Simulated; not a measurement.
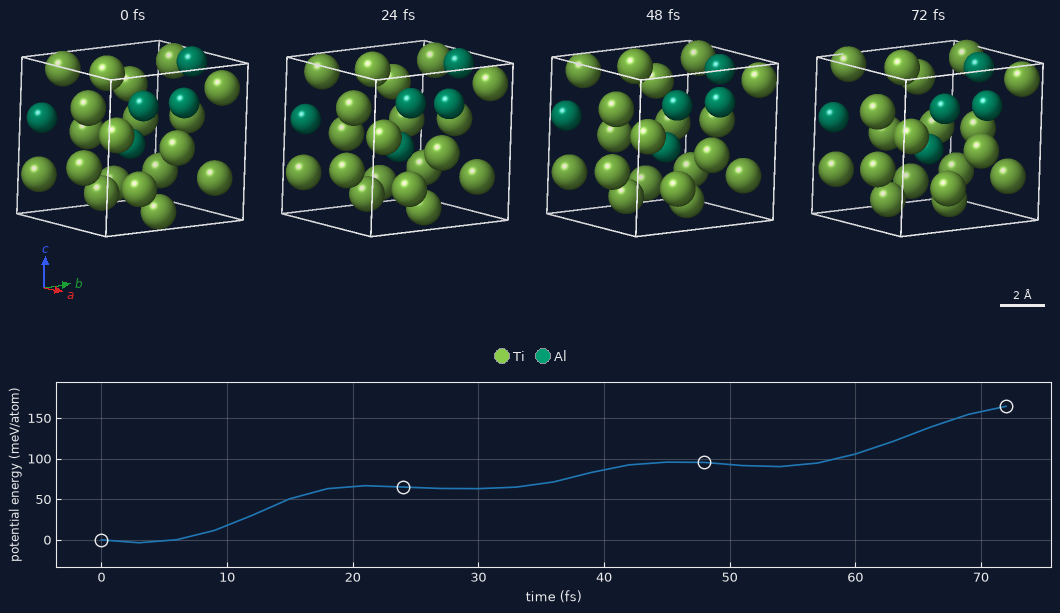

First-principles dynamics of an amorphous cell of composition Ti$_{19}$Al$_{5}$ (24 atoms in the cell), 72 fs long. Frames and the history of the run. Style: spheres-only. Shown: the simulation cell, from a free direction.

Computed with DFT PBE, scalar-relativistic, plane waves, PAW. Run with plane-wave cutoff 320 eV; k-point mesh 1 × 1 × 1; Fermi-Dirac smearing 0.216 eV; volume 1.05 times that of the reference cell; set temperature 2510 K; time step 3 fs.

Question: Describe the run.

Answer: The mean temperature in the second half is 2431 K (standard deviation 216 K). The potential energy still changes at the end, so equilibrium isn't shown. The potential energy in the second half lies on average 108 meV per atom above the first frame. The mean pressure there is 1.9 GPa. Root-mean-square distances from the starting positions over the second half, with the common drift of all atoms taken out: Ti 0.40 Å, Al 0.33 Å. The run lasts only 72 fs, too short to tell vibration from diffusion.

Limits of the set-up: the k-point mesh may be coarse for a cell with partly filled bands; the cutoff lies below the recommended one; the periodic images lie only 7.4 Å apart, so the values are limited by the cell's size.

Cost: the PBE dynamics run behind this (24 atoms in its input) took 3.3 min on 2 threads of Intel Xeon at 2.5 GHz (Skylake/Cascade Lake), with a peak memory of 0.6 GiB. Command: `dft run input.yaml --threads 2 --pin off --max-ram 5120MiB --backend cpu --events-out ev --progress --plain --runs-dir out`. The host was shared, and the program was a development build.
